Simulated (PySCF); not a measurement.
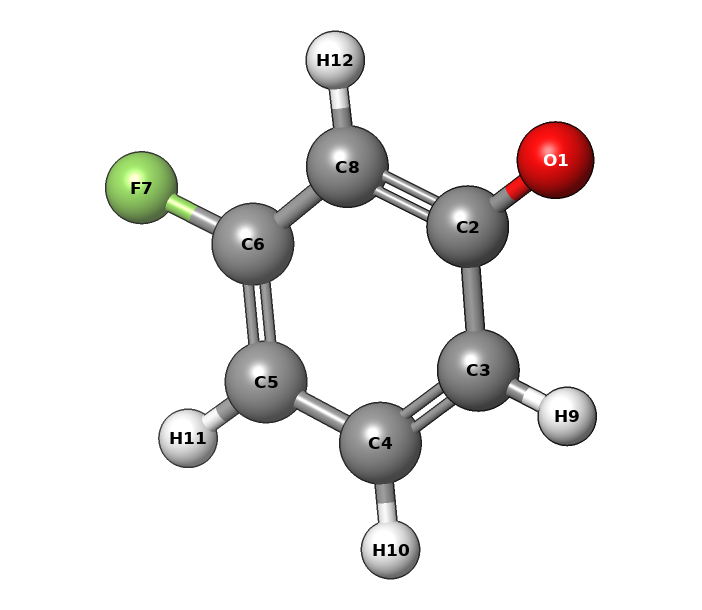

State: neutral, doublet. Computed geometry: GFN2-xTB optimisation. No frequency run is at hand to confirm it as a minimum. Method: UKS B3LYP, pcH-1 on C F H O, non-relativistic (PySCF 2.14.0).

Give the isotropic hyperfine couplings (Fermi-contact term alone) of O1, C2, C3, C4, C5, C6, F7, C8, H9, H10, H11, H12.

| atom | isotope | a_iso (MHz) |
| --- | --- | --- |
| O1 | 17O | −26.5 |
| C2 | 13C | −36.4 |
| C3 | 13C | 26.5 |
| C4 | 13C | −28.7 |
| C5 | 13C | 36.5 |
| C6 | 13C | −30.9 |
| F7 | 19F | −21.3 |
| C8 | 13C | 21.2 |
| H9 | 1H | −22.3 |
| H10 | 1H | 8.5 |
| H11 | 1H | −27.5 |
| H12 | 1H | −18.5 |

Cost: the PySCF run behind this (12 atoms in its input) took 55 s of wall time on one thread of Arm Neoverse V2, with a peak memory of 0.87 GiB. The host was shared with other jobs.
